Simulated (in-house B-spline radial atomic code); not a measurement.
Am⁸⁺ (Z = 95, 87 electrons); electrons: [Xe] 4f14 5d10 5f3 6s2 6p3 6d1 (open shells shared over both j by 2j + 1). Computed with an in-house B-spline radial code: Dirac-Hartree-Fock, average of configuration, Fermi nucleus, basis-set limit.

```
Z = 95
electrons = 87.0
configuration = [Xe] 4f14 5d10 5f3 6s2 6p3 6d1
hamiltonian = dirac
method = hf
spin_polarised = False
nucleus = fermi
rms_radius = 5.9048
mass_number = 243
atomic_mass = 243.061379889
speed_of_light = 137.035999084
```

Wanted: the large and small radial components of the 5f7/2 spinor.

The spinor has κ = −4: the large component has l = 3 and 1 radial node (r = 0.411 bohr), the small one has l = 4. The small component carries 0.049 % of the norm; ⟨r⟩ = 1.06 bohr and the eigenvalue is −120.3 eV.

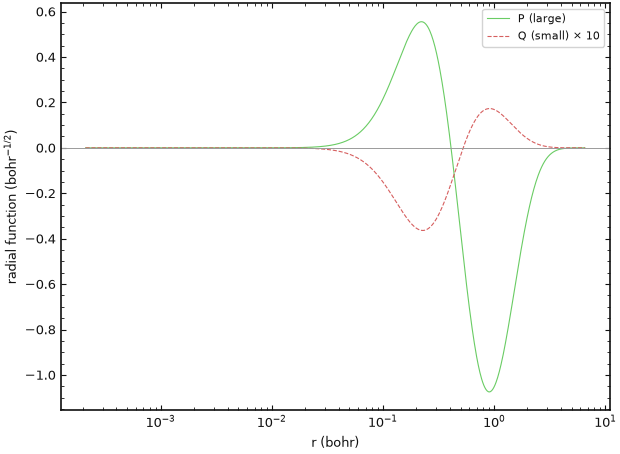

The run behind this took 1.2 s of wall time on one thread (processor not recorded).
